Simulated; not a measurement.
# TiC/GaN/TaC: conductance against the thickness of the layer, part 4 of 6

How fast does the current through TiC/GaN/TaC fall with each added layer? The lower electrode is TiC rock salt(111), the upper one TaC rock salt(111); the barrier is GaN wurtzite(0001) (whole bilayers). In the first transport cell, after relaxation, the nearest pair of electrode and barrier is C–N at 3.14 Å, at a slant, too long for a bond, at the lower face and C–Ga at 2.52 Å, at a slant, at the upper one. A gap without bonds adds to the barrier. All share a net of side 3.062 Å, which strains the lower electrode by +0.0 %, the upper one by -3.3 % and the barrier by -4.9 %, against typed lattice constants near PBE's. The first steps treat the bulk electrodes alone.

PBE DFT, plane waves, PAW files (the session's first sound run).

So far, transmission at the Fermi level (a spin, zone mean): step 5 (the open system: T(E)) 0.0404. Also channels of the lower lead: step 5 0.333.

## (6) Conductance on a fine mesh, atomic planes in the barrier 4, gap between the electrodes 7.79 Å

Level of this step: PBE DFT, plane waves, PAW files; ballistic transmission by layer matching between semi-infinite leads.

System of this step: TiC/GaN/TaC. The cell holds 34 atoms: 16 C, 7 Ti, 2 N, 2 Ga and 7 Ta. Its edges and angles: a = 3.062 Å, b = 3.062 Å, c = 57.245 Å, α = 90.0°, β = 90.0°, γ = 120.0°. Regions: left electrode, 15 atoms (8 C and 7 Ti); barrier, 4 atoms (2 N and 2 Ga); right electrode, 15 atoms (8 C and 7 Ta). Vacuum lies along c.

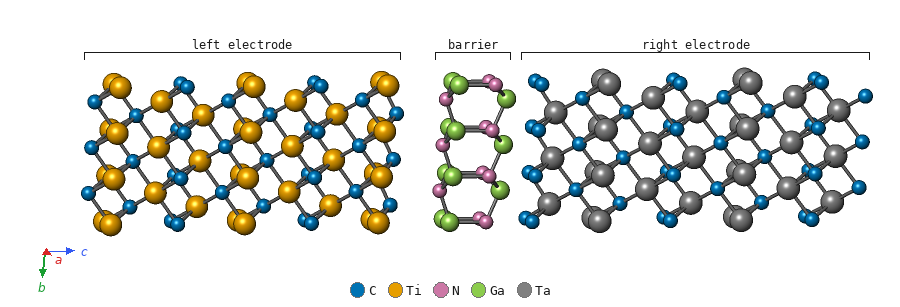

The cell of this step (carbon blue, titanium orange, nitrogen pink, gallium green, tantalum grey). Bonds to atoms that aren't drawn are left out. 1×3×1 cells are drawn. Some periodic images of atoms are drawn too.

The conductance needs T(E) within ten thermal energies of the Fermi level, on steps under 1.5 kT, and a finer mesh (30×30), since the current can rest on few wavevectors.

File input.yaml:

```yaml
crystal:
  lattice:
    - [3.062, 0.0, 0.0]
    - [-1.531, 2.6517697864, 0.0]
    - [0.0, 0.0, 57.2451217212]
  atoms:
    - { symbol: C, position: [0.66666667, 0.33333333, 0.1222811619] }
    - { symbol: Ti, position: [0.0, 0.0, 0.1441406594] }
    - { symbol: C, position: [0.33333333, 0.66666667, 0.1660001568] }
    - { symbol: Ti, position: [0.66666667, 0.33333333, 0.1878596543] }
    - { symbol: C, position: [0.0, 0.0, 0.2097191517] }
    - { symbol: Ti, position: [0.33333333, 0.66666667, 0.2315786491] }
    - { symbol: C, position: [0.66666667, 0.33333333, 0.2534381466] }
    - { symbol: Ti, position: [0.0, 0.0, 0.275297644] }
    - { symbol: C, position: [0.33333333, 0.66666667, 0.2971571414] }
    - { symbol: Ti, position: [0.66666667, 0.33333333, 0.3190166389] }
    - { symbol: C, position: [0.0, 0.0, 0.3408761363] }
    - { symbol: Ti, position: [0.33333333, 0.66666667, 0.3627356337] }
    - { symbol: C, position: [0.66666667, 0.33333333, 0.3845951312] }
    - { symbol: Ti, position: [0.0, 0.0, 0.4064546286] }
    - { symbol: C, position: [0.33333333, 0.66666667, 0.4212019526] }
    - { symbol: "N", position: [0.66666667, 0.33333333, 0.466547195] }
    - { symbol: Ga, position: [0.0, 0.0, 0.4764027444] }
    - { symbol: "N", position: [0.0, 0.0, 0.5120069637] }
    - { symbol: Ga, position: [0.66666667, 0.33333333, 0.525869369] }
    - { symbol: C, position: [0.0, 0.0, 0.5573024087] }
    - { symbol: Ta, position: [0.33333333, 0.66666667, 0.5771581057] }
    - { symbol: C, position: [0.66666667, 0.33333333, 0.600278162] }
    - { symbol: Ta, position: [0.0, 0.0, 0.6233982183] }
    - { symbol: C, position: [0.33333333, 0.66666667, 0.6465182747] }
    - { symbol: Ta, position: [0.66666667, 0.33333333, 0.669638331] }
    - { symbol: C, position: [0.0, 0.0, 0.6927583873] }
    - { symbol: Ta, position: [0.33333333, 0.66666667, 0.7158784437] }
    - { symbol: C, position: [0.66666667, 0.33333333, 0.7389985] }
    - { symbol: Ta, position: [0.0, 0.0, 0.7621185564] }
    - { symbol: C, position: [0.33333333, 0.66666667, 0.7852386127] }
    - { symbol: Ta, position: [0.66666667, 0.33333333, 0.808358669] }
    - { symbol: C, position: [0.0, 0.0, 0.8314787254] }
    - { symbol: Ta, position: [0.33333333, 0.66666667, 0.8545987817] }
    - { symbol: C, position: [0.66666667, 0.33333333, 0.8777188381] }
kpoints:
  mp_grid: { grid: [12, 12, 1] }
scf:
  occupations: { method: fermi_dirac, width: 0.1 }
  max_iter: 150
hamiltonian:
  xc: pbe
output:
  transmission:
    kmesh: [30, 30]
    e_range: [-0.26, 0.27]
    de: 0.0375
    leads: [[6, 8], [26, 28]]
```

The run is started by

```bash
$ dft run input.yaml --threads 4 --pin off --max-ram 12288MiB --backend cpu --events-out ev --progress --plain --runs-dir out
```

Numbers of over 12 decimals in the logs are rounded to 6 here.

The log of the run:

```text
[...]
Crystal: 34 atoms, lattice volume = 464.814 Å³
Basis set: ecut = 420 eV, 9047 PW (Γ)
Bands: 172, of which v1, the nominal top of the filled ones, is band 138 counted from 1 (137 counted from 0)
Symmetry: 6 space group operations
[...]
k-points: 19 of 144 (time reversal used)
[...]
SCF iter   1: F=—  HF=-99377.977368 eV  |F-HF|=—  |Δ(HF+E_count)|=         —  Δρ=1.81e-2  dr2=2.56e2  ethr=1.77e-3  ⟨swp⟩=6.7  Hψ=14478  notcnv=0  defer=18
[...]
SCF iter  11: F=-99377.341294 eV  HF=-99377.341294 eV  |F-HF|=4.82e-8  |Δ(HF+E_count)|=  2.47e-10  Δρ=3.19e-6  dr2=7.60e-8  ethr=3.64e-11  ⟨swp⟩=13.6  Hψ=10282  notcnv=0
SCF 1 converged in 11 iterations: F = -99377.341294 eV  dr2 = 7.60e-8
[...]
transmission: 386 of 3822 steps passed
transmission: 772 of 3822 steps passed
[...]
transmission: 3822 of 3822 steps passed
SCF converged after 11 iterations
Free energy (F): -99377.341294 eV
[...]
Internal energy: -99376.842657 eV  (E = F + TS)
E sigma→0 (E₀):  -99377.091976 eV
Entropy (-TS):   -0.498638 eV (-14.666 meV/atom)
Fermi energy:    10.683287 eV
[...]
--- Band table (eV; the first three rows and the last of 19) ---
  k-point 0: bands = [... 134 lower, 10.9462, 10.9462, 11.0758, 11.0758, 11.1590, 11.1590, 11.2078, 11.2078, ... 30 higher]
  k-point 1: bands = [... 134 lower, 10.7538, 10.8284, 11.0178, 11.0521, 11.1221, 11.1871, 11.2142, 11.2720, ... 30 higher]
  k-point 2: bands = [... 134 lower, 10.5059, 10.6171, 10.6256, 10.6468, 10.7854, 10.9389, 11.1215, 11.2021, ... 30 higher]
  k-point 18: bands = [... 134 lower, 10.3271, 10.4423, 10.4717, 11.0370, 11.7723, 11.7831, 11.7907, 12.1996, ... 30 higher]
--- Transmission ---
  basis      : 73 plane waves across, 42 finite elements along
  points     : 91, standing for a mesh of 30 x 30
  filling    : by the input's occupations and mesh, since the crystals that have channels conduct as metals do. If one of these is a semiconductor, that mesh has misplaced its level
[...]
crystal 0  : Ti1C1, at the sites [6, 8], period 2.5027 Å, over 17.52 Å; its Hamiltonian steps by up to 23.6 meV
[...]
filled         : 29.9 meV over the level at which it is neutral
    channels       : 3.600000e-1 a spin
    conductance    : 3.3822e14 S/m² at 300 K; may be off by some 0.0 % by where its bands' edges are placed, 9.0 % from the k-mesh, 3.6 % from the distance to neutral
    slowest decay  : 0.0435 /Å at (0.4000, 0.0667)
[...]
filled         : 8.2 meV under the level at which it is neutral
    channels       : 1.200000e0 a spin
[...]
slowest decay  : 0.1788 /Å at (0.3333, 0.3000)
  junction   : crystal 0 to crystal 1, 15.66 to 40.85 Å
    transmission   : 1.355166e-1 a spin
    conductance    : 1.2630e14 S/m² at 300 K (1.4432e14 on every other point, 1.2644e14 on every other energy)
    error estimate : 0.1 % from the energy spacing and 0.3 % from band edges of the leads and from resonances (wavevectors taken as independent; lower de), 16.1 % from the k-mesh, 61.5 % from the steps of its leads' Hamiltonians or their offsets (lay more layers), 3.5 % from the distance to neutral
    resistance     : 6.0007e-3 Ω µm² beyond half of each lead's own
```

Run time: 2.6 min. Hardware: 4 threads of Arm Neoverse V1, shared host; peak memory 2.6 GiB; 9.7 min of CPU time.

Numbers from this step:

| Quantity | Value |
| --- | --- |
| free energy | -99377.3413 eV |
| Fermi energy | 10.68 eV |
| transmission at the Fermi level (a spin, zone mean) | 0.1355 |
| channels of the lower lead | 0.36 |
| channels of the upper lead | 1.2 |
| potential step in the lower lead | 23.6 meV |
| ballistic conductance of the lower lead | 3.38e14 S/m² |
| potential step in the upper lead | 13 meV |
| ballistic conductance of the upper lead | 1.14e15 S/m² |
| junction conductance | 1.26e14 S/m² |
| error estimates by source, in the log's order | 0.1, 0.3, 16.1, 61.5, 3.5 % |
| resistance-area product beyond the leads | 0.006001 Ω um² |

One spin. Table of transmission, zone mean by energy, zero at the Fermi level:

| energy (eV) | transmission, zone mean |
| --- | --- |
| -0.260 | 0.0980 |
| -0.223 | 0.0944 |
| -0.185 | 0.101 |
| -0.147 | 0.101 |
| -0.110 | 0.103 |
| -0.072 | 0.107 |
| -0.035 | 0.139 |
| 0.003 | 0.136 |
| 0.040 | 0.133 |
| 0.077 | 0.123 |
| 0.115 | 0.117 |
| 0.152 | 0.101 |
| 0.190 | 0.0922 |
| 0.228 | 0.0820 |
| 0.265 | 0.0772 |

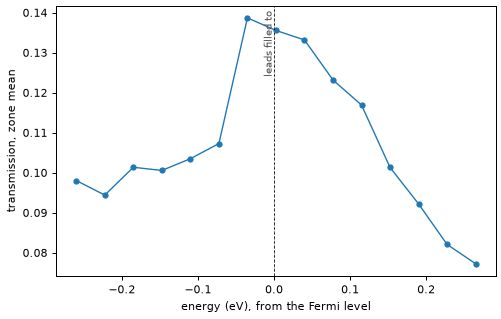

Transmission, zone mean against energy.

One spin. The open channels, zone mean by energy, zero at the Fermi level:

| energy (eV) | lower lead | upper lead |
| --- | --- | --- |
| -0.260 | 0.333 | 1.08 |
| -0.223 | 0.347 | 1.1 |
| -0.185 | 0.327 | 1.12 |
| -0.147 | 0.313 | 1.13 |
| -0.110 | 0.327 | 1.15 |
| -0.072 | 0.31 | 1.17 |
| -0.035 | 0.347 | 1.19 |
| 0.003 | 0.36 | 1.2 |
| 0.040 | 0.36 | 1.2 |
| 0.077 | 0.387 | 1.22 |
| 0.115 | 0.42 | 1.21 |
| 0.152 | 0.413 | 1.23 |
| 0.190 | 0.413 | 1.25 |
| 0.228 | 0.48 | 1.23 |
| 0.265 | 0.5 | 1.23 |

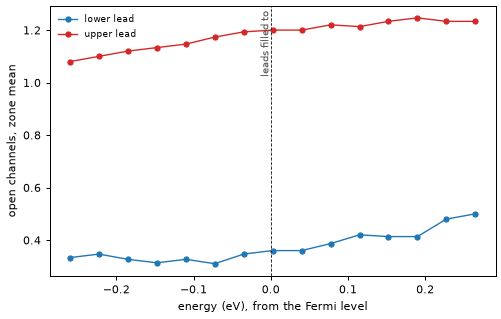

Open channels, zone mean, plotted against energy.

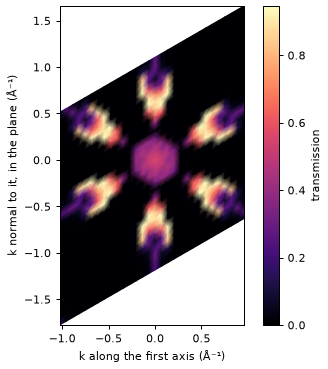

Transmission over k1 and k2. At 0.0025 eV from the Fermi level.

G = 1.3e14 S/m² (1/G = 0.00792 Ω µm²). The largest error estimate is 62 %, from the leads' potential steps. In the worse lead the potential repeats within 24 meV, which the program lets pass, though it still puts 62 % of error on the junction's conductance through them. By hand, Landauer's formula with T at one energy: G = (e²/h) ΣT / A = 3.874e-5 S × 0.271 / 8.120 Å² = 1.3e14 S/m², with T summed over both spins. The printed value averages T over the Fermi window and is 0.98 times this.

## (7) Conductance, 38 atoms

System of this step: TiC/GaN/TaC. The cell holds 38 atoms: 16 C, 7 Ti, 4 N, 4 Ga and 7 Ta. Cell: a = 3.062 Å, b = 3.062 Å, c = 62.603 Å, α = 90.0°, β = 90.0°, γ = 120.0°. Regions: left electrode, 15 atoms (8 C and 7 Ti); barrier, 8 atoms (4 N and 4 Ga); right electrode, 15 atoms (8 C and 7 Ta). Vacuum lies along c.

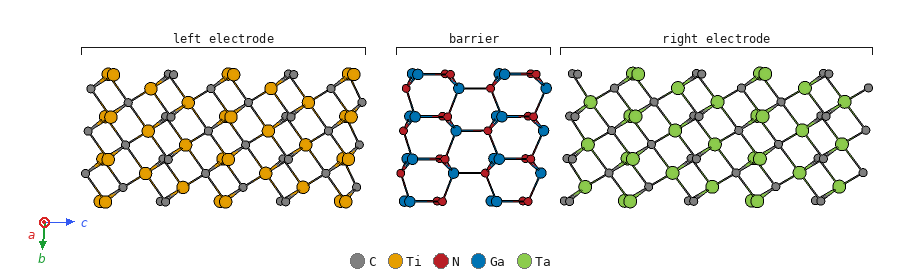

The cell of this step (carbon grey, titanium orange, nitrogen red, gallium blue, tantalum green). Bonds to atoms that aren't drawn are left out. 1×3×1 cells are drawn. Some periodic images of atoms are drawn too.

Barrier layers are added or taken out in the middle, and the relaxed faces stay.

File input.yaml:

```yaml
crystal:
  lattice:
    - [3.062, 0.0, 0.0]
    - [-1.531, 2.6517697864, 0.0]
    - [0.0, 0.0, 62.6029908949]
  atoms:
    - { symbol: C, position: [0.66666667, 0.33333333, 0.1118157439] }
    - { symbol: Ti, position: [0.0, 0.0, 0.131804399] }
    - { symbol: C, position: [0.33333333, 0.66666667, 0.1517930541] }
    - { symbol: Ti, position: [0.66666667, 0.33333333, 0.1717817092] }
    - { symbol: C, position: [0.0, 0.0, 0.1917703642] }
    - { symbol: Ti, position: [0.33333333, 0.66666667, 0.2117590193] }
    - { symbol: C, position: [0.66666667, 0.33333333, 0.2317476744] }
    - { symbol: Ti, position: [0.0, 0.0, 0.2517363294] }
    - { symbol: C, position: [0.33333333, 0.66666667, 0.2717249845] }
    - { symbol: Ti, position: [0.66666667, 0.33333333, 0.2917136396] }
    - { symbol: C, position: [0.0, 0.0, 0.3117022947] }
    - { symbol: Ti, position: [0.33333333, 0.66666667, 0.3316909497] }
    - { symbol: C, position: [0.66666667, 0.33333333, 0.3516796048] }
    - { symbol: Ti, position: [0.0, 0.0, 0.3716682599] }
    - { symbol: C, position: [0.33333333, 0.66666667, 0.385153436] }
    - { symbol: "N", position: [0.66666667, 0.33333333, 0.4266178114] }
    - { symbol: Ga, position: [0.0, 0.0, 0.4356298749] }
    - { symbol: "N", position: [0.0, 0.0, 0.4681869115] }
    - { symbol: Ga, position: [0.66666667, 0.33333333, 0.4792180489] }
    - { symbol: "N", position: [0.66666667, 0.33333333, 0.5109147157] }
    - { symbol: Ga, position: [0.0, 0.0, 0.52223399] }
    - { symbol: "N", position: [0.0, 0.0, 0.5537717869] }
    - { symbol: Ga, position: [0.66666667, 0.33333333, 0.56644778] }
    - { symbol: C, position: [0.0, 0.0, 0.5951906269] }
    - { symbol: Ta, position: [0.33333333, 0.66666667, 0.6133469765] }
    - { symbol: C, position: [0.66666667, 0.33333333, 0.6344883057] }
    - { symbol: Ta, position: [0.0, 0.0, 0.6556296349] }
    - { symbol: C, position: [0.33333333, 0.66666667, 0.6767709641] }
    - { symbol: Ta, position: [0.66666667, 0.33333333, 0.6979122933] }
    - { symbol: C, position: [0.0, 0.0, 0.7190536225] }
    - { symbol: Ta, position: [0.33333333, 0.66666667, 0.7401949517] }
    - { symbol: C, position: [0.66666667, 0.33333333, 0.7613362809] }
    - { symbol: Ta, position: [0.0, 0.0, 0.7824776101] }
    - { symbol: C, position: [0.33333333, 0.66666667, 0.8036189393] }
    - { symbol: Ta, position: [0.66666667, 0.33333333, 0.8247602685] }
    - { symbol: C, position: [0.0, 0.0, 0.8459015977] }
    - { symbol: Ta, position: [0.33333333, 0.66666667, 0.8670429269] }
    - { symbol: C, position: [0.66666667, 0.33333333, 0.8881842561] }
kpoints:
  mp_grid: { grid: [12, 12, 1] }
scf:
  occupations: { method: fermi_dirac, width: 0.1 }
  max_iter: 150
hamiltonian:
  xc: pbe
output:
  transmission:
    kmesh: [30, 30]
    e_range: [-0.26, 0.27]
    de: 0.0375
    leads: [[6, 8], [30, 32]]
```

The log of the run:

```text
[...]
Crystal: 38 atoms, lattice volume = 508.319 Å³
Basis set: ecut = 420 eV, 9857 PW (Γ)
Bands: 194, of which v1, the nominal top of the filled ones, is band 156 counted from 1 (155 counted from 0)
Symmetry: 6 space group operations
[...]
k-points: 19 of 144 (time reversal used)
[...]
SCF iter   1: F=—  HF=-107713.324907 eV  |F-HF|=—  |Δ(HF+E_count)|=         —  Δρ=1.59e-2  dr2=2.39e2  ethr=1.77e-3  ⟨swp⟩=7.0  Hψ=16840  notcnv=0  defer=52
[...]
SCF iter  12: F=-107712.734049 eV  HF=-107712.734049 eV  |F-HF|=2.05e-8  |Δ(HF+E_count)|=   1.48e-8  Δρ=1.49e-6  dr2=2.66e-8  ethr=3.22e-11  ⟨swp⟩=12.5  Hψ=10627  notcnv=0
SCF 1 converged in 12 iterations: F = -107712.734049 eV  dr2 = 2.66e-8
[...]
transmission: 449 of 4459 steps passed
transmission: 898 of 4459 steps passed
[...]
transmission: 4459 of 4459 steps passed
SCF converged after 12 iterations
Free energy (F): -107712.734049 eV
[...]
Internal energy: -107712.220353 eV  (E = F + TS)
E sigma→0 (E₀):  -107712.477201 eV
Entropy (-TS):   -0.513696 eV (-13.518 meV/atom)
Fermi energy:    10.685896 eV
[...]
--- Band table (eV; the first three rows and the last of 19) ---
  k-point 0: bands = [... 152 lower, 11.0170, 11.0170, 11.0748, 11.0748, 11.1625, 11.1625, 11.2078, 11.2097, ... 34 higher]
  k-point 1: bands = [... 152 lower, 10.7967, 10.9006, 11.0212, 11.0214, 11.1170, 11.1522, 11.2178, 11.2732, ... 34 higher]
  k-point 2: bands = [... 152 lower, 10.5679, 10.6220, 10.6250, 10.6449, 10.8170, 10.9421, 11.1374, 11.2039, ... 34 higher]
  k-point 18: bands = [... 152 lower, 10.4355, 10.4451, 10.4541, 11.0353, 11.7738, 11.7853, 11.7936, 12.2000, ... 34 higher]
--- Transmission ---
  basis      : 73 plane waves across, 49 finite elements along
  points     : 91, standing for a mesh of 30 x 30
[...]
filled         : 26.9 meV over the level at which it is neutral
    channels       : 3.600000e-1 a spin
[...]
slowest decay  : 0.0141 /Å at (0.2333, 0.0667)
[...]
filled         : 10.3 meV under the level at which it is neutral
    channels       : 1.206667e0 a spin
[...]
slowest decay  : 0.1794 /Å at (0.3333, 0.3000)
  junction   : crystal 0 to crystal 1, 15.86 to 46.21 Å
    transmission   : 3.511471e-2 a spin
[...]
resistance     : 2.4955e-2 Ω µm² beyond half of each lead's own
```

Wall time 3.3 min (4 threads); peak memory 3 GiB; 12 min of CPU time.

Numbers from this step:

| Item | Value |
| --- | --- |
| free energy | -107712.7340 eV |
| Fermi energy | 10.69 eV |
| transmission at the Fermi level (a spin, zone mean) | 0.03511 |
| channels of the upper lead | 1.207 |
| potential step in the lower lead | 24.1 meV |
| ballistic conductance of the lower lead | 3.37e14 S/m² |
| potential step in the upper lead | 14.8 meV |
| junction conductance | 3.72e13 S/m² |
| error estimates by source, in the log's order | 0.9, 3.7, 29.4, 43.6, 8.8 % |
| resistance-area product beyond the leads | 0.02496 Ω um² |

One spin. Table of transmission, zone mean by energy, zero at the Fermi level:

| energy (eV) | transmission, zone mean |
| --- | --- |
| -0.260 | 0.0310 |
| -0.223 | 0.0258 |
| -0.185 | 0.0425 |
| -0.147 | 0.0421 |
| -0.110 | 0.0470 |
| -0.072 | 0.0494 |
| -0.035 | 0.0477 |
| 0.003 | 0.0351 |
| 0.040 | 0.0385 |
| 0.077 | 0.0312 |
| 0.115 | 0.0229 |
| 0.152 | 0.0190 |
| 0.190 | 0.0183 |
| 0.228 | 0.0143 |
| 0.265 | 0.0113 |

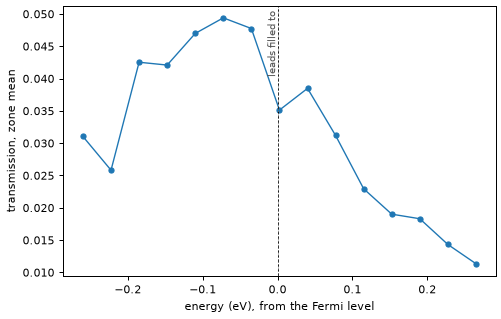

Transmission, zone mean, plotted against energy.

One spin. Open channels, zone mean against energy, zero at the Fermi level:

| energy (eV) | lower lead | upper lead |
| --- | --- | --- |
| -0.260 | 0.333 | 1.08 |
| -0.223 | 0.347 | 1.1 |
| -0.185 | 0.327 | 1.12 |
| -0.147 | 0.313 | 1.13 |
| -0.110 | 0.313 | 1.12 |
| -0.072 | 0.307 | 1.17 |
| -0.035 | 0.347 | 1.19 |
| 0.003 | 0.36 | 1.21 |
| 0.040 | 0.36 | 1.2 |
| 0.077 | 0.387 | 1.21 |
| 0.115 | 0.42 | 1.21 |
| 0.152 | 0.413 | 1.23 |
| 0.190 | 0.413 | 1.25 |
| 0.228 | 0.453 | 1.23 |
| 0.265 | 0.487 | 1.23 |

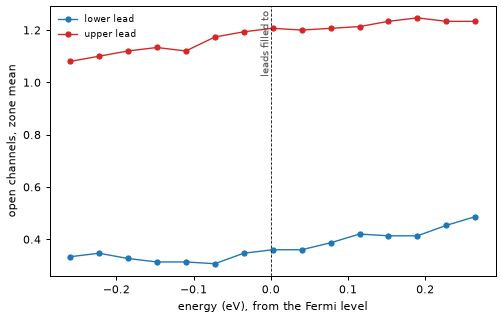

Open channels, zone mean, plotted against energy.

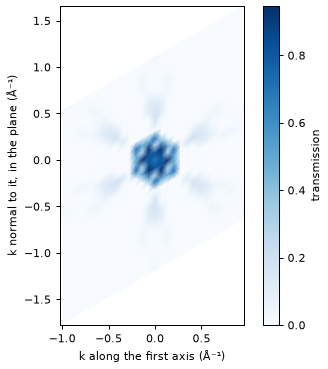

Transmission over k1 and k2. At 0.0025 eV from the Fermi level.

G = 3.7e13 S/m² (1/G = 0.0269 Ω µm²), 0.29 times the step before of this kind. The largest error estimate is 44 %, from the leads' potential steps. In the worse lead the potential repeats within 24.1 meV, which the program lets pass, though it still puts 44 % of error on the junction's conductance through them.

(Continued in part 5 of 6.)

[Logs are printed without paths, hosts, clocks, repeated set-up lines and the standing remarks that a program may print on its own settings, such as how far it seeks lower states.]

[Hosts, paths, dates, database ids (printed as entryN), source tags and the programs' standing remarks are cut or masked in the printed files.]
